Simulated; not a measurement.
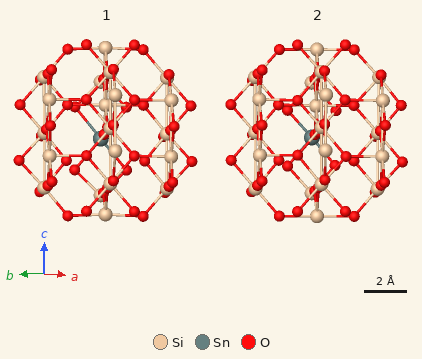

Two geometries of a defect cell of composition Si22SnO48, drawn at one scale. One is the start of a relaxation, the other its converged end. A ball-and-stick model of the atoms within 5.0 Å of the atom that moves most (axes of the cell of the calculation (origin shifted)), seen from a free direction.

The calculation used an electronic-structure code, DFT, PBEsol, PAW, plane waves. (plane-wave cutoff 420 eV; k-point mesh 1 × 1 × 1; mesh shifted by (0.25, 0.25, 0.25); collinear spin; atoms relaxed in a fixed cell; force threshold 0.03 eV/Å; at most 80 steps)

Which one is relaxed?

Answer. Structure 1 is the relaxed one. The energy falls by 6.589 eV per cell of the calculation in 8 geometry steps. Largest force component: 9.3 eV/Å at the start, 0.0088 eV/Å at the end. An O atom moves most: 0.27 Å along [−1 −1 3]. Largest moves by element: O 0.27 Å, Sn 0.13 Å, Si 0.12 Å. The cell stays as it was. Near-neighbour distances that change, for instance: O–Sn 1.744 → 1.975 Å, O–Sn 1.741 → 1.957 Å, O–Si 1.853 → 1.708 Å, O–Sn 1.815 → 1.957 Å. Among the angles between lasting bonds that change: Si–O–Si 128.4° → 142.6°, Si–O–Si 129.0° → 141.2°, Si–O–Si 130.0° → 140.3°.

Limits of the set-up: the periodic images lie only 8.0 Å apart, so the values are limited by the cell's size.

Time and hardware: the PBEsol relaxation behind this (71 atoms in its input) took 10 s (wall time) on one NVIDIA GB200 GPU, with 8 threads of Arm Neoverse V2. Launch command: `dft run in.yaml --threads 8 --pin off --max-ram 118750MiB --runs-dir r --events-out ev --progress --plain --backend cuda --devices 0, --max-vram 170GiB`. The host was shared with other jobs. The program was a development build.
